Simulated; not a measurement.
# N on Co(0001): the work function

The potential energy of an electron, averaged over planes parallel to the surface, for a clean slab of Co(0001) and one with N on its upper face (PBE). Zero is each slab's Fermi level.

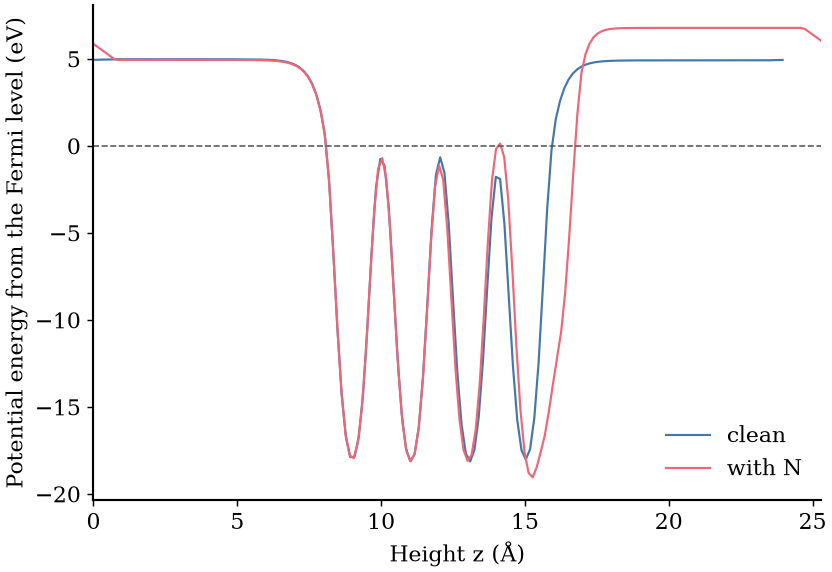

There is one N atom to 5.5 Å² of surface. N raises the work function of the covered face from 4.92 to 6.79 eV; the bare lower face of the same slab stays at 4.95 eV. A rise means that the layer carries a dipole with its negative end outwards, of 0.06 e Å for each adsorbate. The slopes at the cell's edges are the counter-step of the dipole correction.

Unless a measurement is named, the values are calculated.

Measured cost of the runs behind these results (relaxation of atoms, PBE, spin-polarised, k-mesh 12×12×1, cutoff 420 eV), all on 4 threads of Arm Neoverse V1, shared host:

| formula | atoms | wall time |
| --- | --- | --- |
| Co | 4 | 37 s |
| Co4N | 5 | 71 s |
